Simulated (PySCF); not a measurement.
# C6H10OS: runs on many settings

Aim: see how C6H10OS (`CC#CC[S@](=O)CC`) answers to the choice of functional, basis, grid and SCF options, and what happens with inputs that are wrong on purpose.

Programs: PySCF 2.14.0, with density-fitted response routines of our own. Each step states its level of theory. These are calculated values for one molecule, in the gas phase or a continuum, unless marked as measured. Atoms count from 0, in the outputs and in this text.

## 1. Starting geometry

18 atoms, charge 0, multiplicity 1; geometry from: GFN2-xTB.

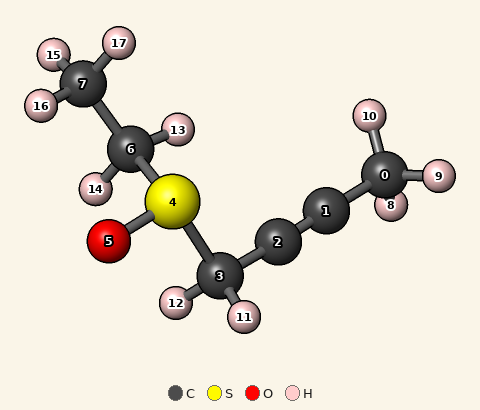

As it starts; carbon dark grey, sulfur yellow, oxygen red, hydrogen pink, atoms numbered.

## 2. Nuclear shieldings: PBE0/pcSseg-1

Job settings and geometry (Å):

```
{"job": {"kind": "nmr", "xc": "PBE0", "basis": "pcSseg-1"}, "charge": 0, "multiplicity": 1}
C      3.188850     1.393672    -0.120864
C      2.252018     0.297933    -0.012415
C      1.493167    -0.628021     0.071001
C      0.541856    -1.693099     0.195307
S     -1.068584    -1.055358     0.925563
O     -1.995959    -2.184378     0.839942
C     -1.472199     0.035110    -0.522504
C     -2.813301     0.695068    -0.273442
H      3.851779     1.233711    -0.970784
H      3.787694     1.460929     0.786983
H      2.653080     2.332463    -0.262629
H      0.891930    -2.459650     0.887964
H      0.300874    -2.151872    -0.763730
H     -0.665136     0.760044    -0.605251
H     -1.504394    -0.595455    -1.409638
H     -3.125597     1.275402    -1.139628
H     -3.564473    -0.067473    -0.076794
H     -2.760365     1.357292     0.588093
```

Level: GIAO PBE0/pcSseg-1 NMR shielding, non-relativistic, gas phase.

Started as:

```console
OMP_NUM_THREADS=1 python probes_run.py task.json out
```

This one command runs all jobs of the session in turn.

Output:

```text
coarse grid: 15432 points
cycle   1  E = -707.1696798213  dE =  1.223e+00  |g| = 9.182e-01  |ddm| = 4.308e+00
cycle   2  E = -706.4549894000  dE =  7.147e-01  |g| = 2.063e+00  |ddm| = 4.631e+00
cycle   3  E = -707.3201946722  dE = -8.652e-01  |g| = 2.762e-01  |ddm| = 3.906e+00
cycle   4  E = -707.3371630331  dE = -1.697e-02  |g| = 1.093e-01  |ddm| = 5.119e-01
cycle   5  E = -707.3395407232  dE = -2.378e-03  |g| = 5.012e-02  |ddm| = 1.434e-01
cycle   6  E = -707.3401003482  dE = -5.596e-04  |g| = 1.507e-02  |ddm| = 4.712e-02
cycle   7  E = -707.3401532835  dE = -5.294e-05  |g| = 3.971e-03  |ddm| = 1.587e-02
cycle   8  E = -707.3401572198  dE = -3.936e-06  |g| = 6.314e-04  |ddm| = 5.011e-03
final grid: 143928 points
cycle   9  E = -707.4020129973  dE = -3.051e-05  |g| = 1.203e-02  |ddm| = 4.285e-02
cycle  10  E = -707.4019613681  dE =  5.163e-05  |g| = 1.962e-02  |ddm| = 3.933e-02
cycle  11  E = -707.4020443102  dE = -8.294e-05  |g| = 3.514e-03  |ddm| = 2.957e-02
cycle  12  E = -707.4020467093  dE = -2.399e-06  |g| = 3.399e-04  |ddm| = 4.029e-03
cycle  13  E = -707.4020467247  dE = -1.539e-08  |g| = 2.579e-04  |ddm| = 5.503e-04
cycle  14  E = -707.4020467397  dE = -1.494e-08  |g| = 7.703e-05  |ddm| = 2.480e-04
cycle  15  E = -707.4020467411  dE = -1.455e-09  |g| = 1.566e-05  |ddm| = 8.691e-05
cycle  16  E = -707.4020467412  dE = -5.548e-11  |g| = 3.926e-06  |ddm| = 2.351e-05
converged SCF energy = -707.4020467412

GIAO shielding tensors (ppm)
atom      isotropic    diamagn.    paramagn.     s11        s22        s33       span
  0 C      182.072     253.162     -71.089    174.357    175.072    196.788     22.431
  1 C       95.184     267.869    -172.685     13.211     18.389    253.952    240.740
  2 C      110.026     264.061    -154.035     22.409     31.335    276.336    253.927
  3 C      135.463     258.697    -123.234    102.010    129.545    174.834     72.825
  4 S      146.809    1054.720    -907.910    -33.588     82.736    391.280    424.868
  5 O      265.429     396.234    -130.805     42.967    310.403    442.918    399.951
  6 C      130.155     256.666    -126.510    104.564    116.174    169.729     65.165
  7 C      176.736     246.141     -69.404    164.198    178.133    187.878     23.680
  8 H       29.645      26.976       2.668     24.433     27.684     36.817     12.384
  9 H       29.660      27.128       2.532     24.440     27.762     36.777     12.336
 10 H       29.744      32.067      -2.323     24.325     28.733     36.174     11.849
 11 H       28.041      30.729      -2.689     23.906     27.659     32.558      8.652
 12 H       28.523      32.824      -4.301     25.990     27.558     32.020      6.030
 13 H       28.589      35.256      -6.668     23.000     29.702     33.064     10.064
 14 H       29.423      34.005      -4.581     25.083     30.347     32.839      7.756
 15 H       30.227      28.148       2.079     25.465     27.478     37.738     12.273
 16 H       29.901      28.625       1.276     25.113     29.159     35.431     10.318
 17 H       30.657      29.609       1.048     26.170     28.561     37.241     11.071
```

Run time: 32 s. Hardware: 1 thread of Arm Neoverse V1, shared host; peak memory 0.84 GiB.

Shifts follow as δ = σ(reference) − σ, with reference shieldings (ppm) from runs at the same level and on the same kind of geometry: ¹H TMS 31.72, ¹³C TMS 186.9, ¹⁷O H2O 336.1, ³³S CS2 504. The references are single molecules in the gas phase, so shifts against H2O, NH3, PH3, H3PO4 or CFCl3 are not on the usual liquid scales and can be off by tens of ppm. Atoms listed in one row are averaged.

```
        atoms                                    environment  σ (ppm)  δ (ppm)  δ scaled to CDCl3
           C1                                  alkyne carbon     95.2     91.7               87.6
           C2                                  alkyne carbon    110.0     76.9               73.1
           C6                            sp3 CH2 bonded to S    130.2     56.8               49.1
           C3                propargylic sp3 CH2 bonded to S    135.5     51.5               43.9
           C7                                  methyl carbon    176.7     10.2                8.0
           C0                      propargylic methyl carbon    182.1      4.9                2.8
          H11  hydrogen on a propargylic sp3 CH2 bonded to S    28.04     3.68               3.57
          H12  hydrogen on a propargylic sp3 CH2 bonded to S    28.52     3.19               3.12
          H13             hydrogen on an sp3 CH2 bonded to S    28.59     3.13               3.05
          H14             hydrogen on an sp3 CH2 bonded to S    29.42     2.29               2.27
  H8, H9, H10        hydrogen on a propargylic methyl carbon    29.68     2.03               2.02
H15, H16, H17                    hydrogen on a methyl carbon    30.26     1.46               1.48
           S4                               sulfoxide sulfur      147      357                  –
           O5                                     S=O oxygen    265.4     70.6                  –
```

The scaled column applies a straight-line fit of computed shieldings to shifts measured in CDCl3, with any fitted terms for Cl, Br or S neighbours (root-mean-square error 0.16 ppm for H, 1.9 ppm for C).

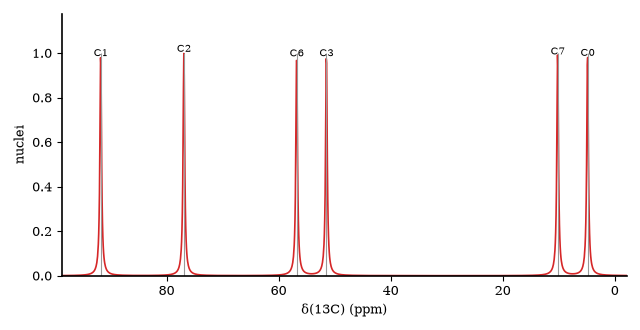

¹³C lines at the computed shifts, without couplings. Lines are broadened to a width of 0.35 ppm (Lorentzian).

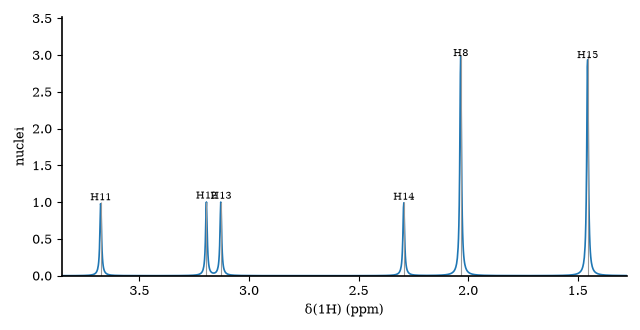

¹H lines at the computed shifts, without couplings. Lines are broadened to a width of 0.01 ppm (Lorentzian).

Charges from the same density, by scheme (e):

```
atoms  Mulliken    IAO  Hirshfeld  ESP fit
   C0     -0.19  -0.44      -0.10    -0.61
   C1     -0.26  -0.04      -0.05     0.22
   C2     -0.08  -0.09      -0.08    -0.36
   C3     -0.32  -0.42      -0.07    -0.23
   S4      0.63   1.08       0.34     0.29
   O5     -0.62  -0.90      -0.37    -0.46
   C6     -0.41  -0.40      -0.08    -0.04
   C7     -0.27  -0.43      -0.12    -0.31
```

IAO charges:

C0 -0.44; C1 -0.04; C2 -0.09; C3 -0.42; S4 1.08; O5 -0.90; C6 -0.40; C7 -0.43; H8 0.17; H9 0.17; H10 0.17; H11 0.18; H12 0.17; H13 0.16; H14 0.15; H15 0.15; H16 0.16; H17 0.14

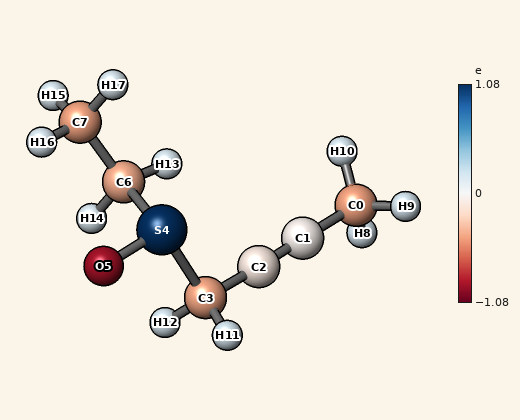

IAO charges, as colours on the atoms.

Mayer bond orders: C0–C1 1.23, C1–C2 2.56, C2–C3 1.07, C3–S4 0.88, S4–O5 1.53, S4–C6 0.87, C6–C7 1.05.

## 3. Excited states and response: PBE0/def2-SVPD

The job, as its differences from that of step 2:

```diff
@@ -1,2 +1,2 @@
-{"job": {"kind": "nmr", "xc": "PBE0", "basis": "pcSseg-1"}, "charge": 0, "multiplicity": 1}
+{"job": {"kind": "uv", "xc": "PBE0", "basis": "def2-SVPD", "nstates": 6, "ntriplets": 2}, "charge": 0, "multiplicity": 1}
 C      3.188850     1.393672    -0.120864
```

Level: TDDFT PBE0/def2-SVPD, vertical, gas phase, core orbitals frozen in the response.

Output:

```text
coarse grid: 15432 points
cycle   1  E = -706.8824325331  dE =  1.148e+00  |g| = 8.655e-01  |ddm| = 8.892e+00
cycle   2  E = -706.1967554940  dE =  6.857e-01  |g| = 1.996e+00  |ddm| = 4.974e+00
cycle   3  E = -707.0280217586  dE = -8.313e-01  |g| = 2.451e-01  |ddm| = 3.758e+00
cycle   4  E = -707.0417650690  dE = -1.374e-02  |g| = 9.918e-02  |ddm| = 7.253e-01
cycle   5  E = -707.0439099304  dE = -2.145e-03  |g| = 4.273e-02  |ddm| = 2.051e-01
cycle   6  E = -707.0443346051  dE = -4.247e-04  |g| = 1.234e-02  |ddm| = 8.468e-02
cycle   7  E = -707.0443714253  dE = -3.682e-05  |g| = 3.254e-03  |ddm| = 2.794e-02
cycle   8  E = -707.0443742432  dE = -2.818e-06  |g| = 5.091e-04  |ddm| = 6.803e-03
final grid: 143928 points
cycle   9  E = -707.1321872924  dE = -3.805e-05  |g| = 1.128e-02  |ddm| = 1.752e-01
cycle  10  E = -707.1321408077  dE =  4.648e-05  |g| = 1.821e-02  |ddm| = 4.723e-02
cycle  11  E = -707.1322165431  dE = -7.574e-05  |g| = 3.492e-03  |ddm| = 2.906e-02
cycle  12  E = -707.1322190504  dE = -2.507e-06  |g| = 3.216e-04  |ddm| = 5.668e-03
cycle  13  E = -707.1322190670  dE = -1.661e-08  |g| = 2.272e-04  |ddm| = 9.139e-04
cycle  14  E = -707.1322190782  dE = -1.121e-08  |g| = 8.667e-05  |ddm| = 4.308e-04
cycle  15  E = -707.1322190801  dE = -1.922e-09  |g| = 1.566e-05  |ddm| = 1.890e-04
cycle  16  E = -707.1322190802  dE = -5.912e-11  |g| = 4.086e-06  |ddm| = 5.338e-05
converged SCF energy = -707.1322190802

Static polarisability (au): isotropic 99.970, principal 75.098 94.377 130.435

Singlet excitations
state   eV       nm        f      main configurations
  1   5.5316    224.1   0.07414   H->L 0.92
  2   5.9575    208.1   0.00486   H->L+3 0.70, H->L+1 0.14
  3   6.1747    200.8   0.00514   H-2->L 0.62
  4   6.1915    200.2   0.00943   H->L+2 0.43, H->L+1 0.39, H-2->L 0.09
  5   6.3207    196.2   0.03723   H-1->L 0.46, H->L+2 0.17, H->L+3 0.12
  6   6.4088    193.5   0.06586   H->L+2 0.24, H-1->L 0.23, H->L+1 0.22

Triplet excitations (Tamm-Dancoff, eV): 4.7151 5.1767
```

Wall time 57 s (1 thread of Arm Neoverse V1, shared host); peak memory 0.97 GiB.

Frontier orbitals and where they lie:

```
orbital     eV                      atoms
 HOMO−3  -8.58  O5 33 %, C2 23 %, C1 17 %
 HOMO−2  -7.76   C2 37 %, C1 37 %, C0 8 %
 HOMO−1  -7.40  O5 33 %, C1 16 %, C2 15 %
   HOMO  -6.71   O5 45 %, S4 29 %, C3 7 %
   LUMO   0.11  S4 31 %, C3 14 %, C1 12 %
 LUMO+1   0.41  C0 24 %, C1 16 %, S4 12 %
 LUMO+2   0.75  S4 38 %, C3 10 %, H11 8 %
```

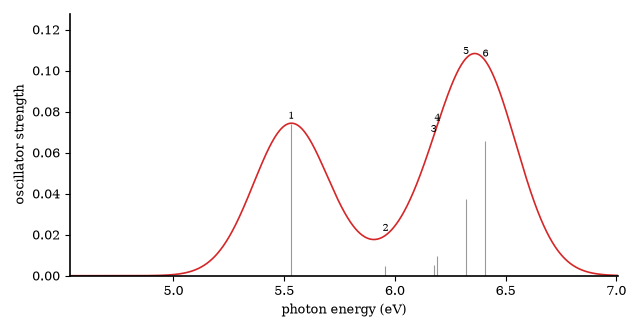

Absorption spectrum from the 6 singlet states computed; above the last one it falls off for lack of states. Lines are broadened to a width of 0.40 eV (Gaussian).

Further results of this job:

```
           property  computed
  dipole moment (D)      4.40
polarisability (Å³)     14.81
 HOMO–LUMO gap (eV)      6.81
      −ε(HOMO) (eV)      6.71
```

## 4. Shielding tensors: WP04/ANO-RCC-VDZP in tetrahydrofuran

The job, as its differences from that of step 3:

```diff
@@ -1,2 +1,2 @@
-{"job": {"kind": "uv", "xc": "PBE0", "basis": "def2-SVPD", "nstates": 6, "ntriplets": 2}, "charge": 0, "multiplicity": 1}
+{"job": {"kind": "nmr", "xc": "WP04", "basis": "ANO-RCC-VDZP", "solvent": "tetrahydrofuran", "pop": false}, "charge": 0, "multiplicity": 1}
 C      3.188850     1.393672    -0.120864
```

Method: GIAO WP04/ANO-RCC-VDZP NMR shielding, non-relativistic, IEF-PCM tetrahydrofuran.

Output:

```text
coarse grid: 15432 points
cycle   1  E = -718.8644732161  dE =  1.125e+00  |g| = 1.182e+00  |ddm| = 6.027e+00
cycle   2  E = -717.4401245999  dE =  1.424e+00  |g| = 2.718e+00  |ddm| = 3.674e+00
cycle   3  E = -719.1231611199  dE = -1.683e+00  |g| = 4.708e-01  |ddm| = 3.301e+00
cycle   4  E = -719.1759622522  dE = -5.280e-02  |g| = 1.589e-01  |ddm| = 6.578e-01
cycle   5  E = -719.1795050044  dE = -3.543e-03  |g| = 1.089e-01  |ddm| = 2.343e-01
cycle   6  E = -719.1822909375  dE = -2.786e-03  |g| = 2.877e-02  |ddm| = 1.151e-01
cycle   7  E = -719.1824997879  dE = -2.089e-04  |g| = 6.368e-03  |ddm| = 3.461e-02
cycle   8  E = -719.1825101422  dE = -1.035e-05  |g| = 1.392e-03  |ddm| = 7.196e-03
cycle   9  E = -719.1825105723  dE = -4.302e-07  |g| = 4.888e-04  |ddm| = 1.852e-03
final grid: 143928 points
cycle  10  E = -719.1769759352  dE = -7.230e-05  |g| = 1.034e-02  |ddm| = 6.598e-02
cycle  11  E = -719.1769309209  dE =  4.501e-05  |g| = 1.731e-02  |ddm| = 2.646e-02
cycle  12  E = -719.1770013181  dE = -7.040e-05  |g| = 3.520e-03  |ddm| = 1.869e-02
cycle  13  E = -719.1770039095  dE = -2.591e-06  |g| = 3.571e-04  |ddm| = 2.880e-03
cycle  14  E = -719.1770039296  dE = -2.013e-08  |g| = 2.368e-04  |ddm| = 6.028e-04
cycle  15  E = -719.1770039399  dE = -1.031e-08  |g| = 1.259e-04  |ddm| = 3.067e-04
cycle  16  E = -719.1770039439  dE = -3.944e-09  |g| = 2.021e-05  |ddm| = 1.270e-04
cycle  17  E = -719.1770039440  dE = -9.550e-11  |g| = 5.223e-06  |ddm| = 2.058e-05
converged SCF energy = -719.1770039440

GIAO shielding tensors (ppm)
atom      isotropic    diamagn.    paramagn.     s11        s22        s33       span
  0 C      176.989     245.282     -68.293    170.960    171.887    188.120     17.160
  1 C      101.704     267.480    -165.776     22.820     30.280    252.013    229.193
  2 C      118.740     267.955    -149.215     37.010     46.214    272.997    235.987
  3 C      129.093     250.737    -121.644     95.402    122.307    169.571     74.169
  4 S      166.295    1068.011    -901.716     20.846     93.622    384.416    363.569
  5 O      281.507     393.072    -111.565     98.260    309.620    436.642    338.382
  6 C      121.785     249.945    -128.160     98.802    103.788    162.765     63.963
  7 C      168.425     238.362     -69.937    156.550    169.635    179.090     22.541
  8 H       29.973      28.033       1.940     25.208     28.227     36.483     11.275
  9 H       30.002      28.256       1.746     25.195     28.335     36.475     11.281
 10 H       30.057      33.690      -3.633     25.137     29.122     35.913     10.776
 11 H       28.034      30.217      -2.183     24.377     27.754     31.971      7.594
 12 H       28.461      33.890      -5.430     26.067     27.785     31.531      5.463
 13 H       28.766      39.346     -10.580     23.582     29.877     32.840      9.258
 14 H       29.299      35.230      -5.932     25.169     30.421     32.307      7.138
 15 H       30.602      28.309       2.293     26.423     28.318     37.064     10.641
 16 H       30.400      28.150       2.251     26.172     29.836     35.193      9.021
 17 H       30.890      31.075      -0.184     26.990     29.085     36.596      9.606
```

Run time: 50 s. Hardware: 1 thread of Arm Neoverse V1, shared host; peak memory 0.95 GiB.

In short: σ C1 101.7, C2 118.7, C6 121.8, C3 129.1, H11 28.03, H12 28.46 ppm.

## 5. TDDFT and polarisability: PBE00/ANO-RCC-VDZP

The job, as its differences from that of step 4:

```diff
@@ -1,2 +1,2 @@
-{"job": {"kind": "nmr", "xc": "WP04", "basis": "ANO-RCC-VDZP", "solvent": "tetrahydrofuran", "pop": false}, "charge": 0, "multiplicity": 1}
+{"job": {"kind": "uv", "xc": "PBE00", "basis": "ANO-RCC-VDZP", "nstates": 25, "ntriplets": 2, "tda": true, "max_iter": 2, "scf": {"max_cycle": 56}}, "charge": 0, "multiplicity": 1}
 C      3.188850     1.393672    -0.120864
```

Level: PBE00/ANO-RCC-VDZP.

Output:

```text
KeyError: "LibXCFunctional: name 'PBE00' not found."
```

Run time: 0.27 s. Hardware: 1 thread of Arm Neoverse V1, shared host.

**What went wrong.** No functional is called PBE00: the name is misspelt. The remedy is to type the name correctly.

(Continued in part 2 of 2.)
